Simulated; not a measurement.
# States layer by layer in Ga₂Se₂ monolayer

The density of states of Ga₂Se₂ monolayer, projected onto the atoms of each layer (PBE-D3(BJ), 12 × 12 k-points in the plane). Symbols along the top name the layers, the dashed line is the valence edge. The brightest or darkest 1 % of values share one colour.

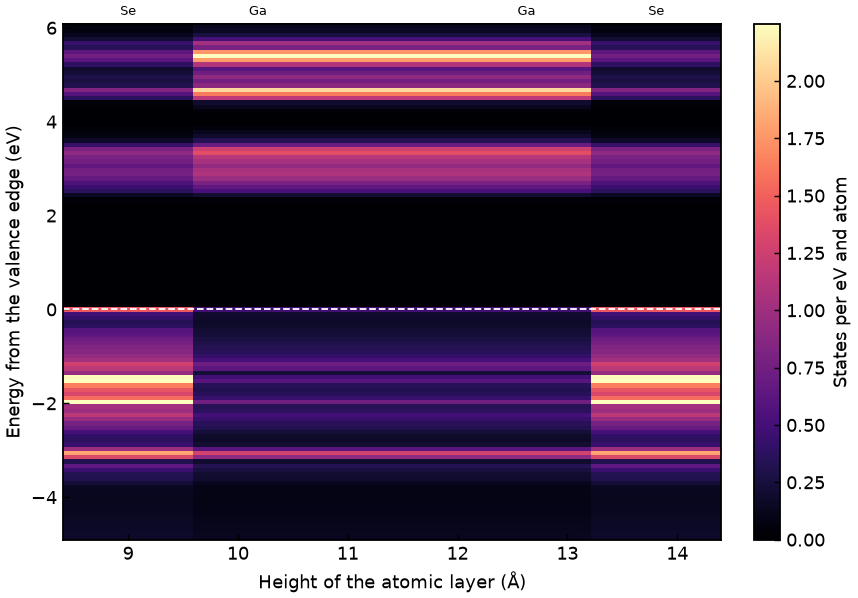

On this mesh of k-points the gap is 2.05 eV, and no layer has states in it. In the top 1 eV of the valence band the Se layers at 9.0 and 13.8 Å have the most states per atom (0.70 per eV), in the lowest 1 eV of the conduction band the Ga layers at 10.2 and 12.6 Å (0.49). Whether such a sheet can be made isn't tested here.

Values given without a source come from calculations.

Measured cost: 18 s on 4 threads of Arm Neoverse V2, shared host (SCF, bands and DOS, PBE-D3(BJ), GaSe, 4 atoms, k-mesh 12×12×1, cutoff 420 eV).
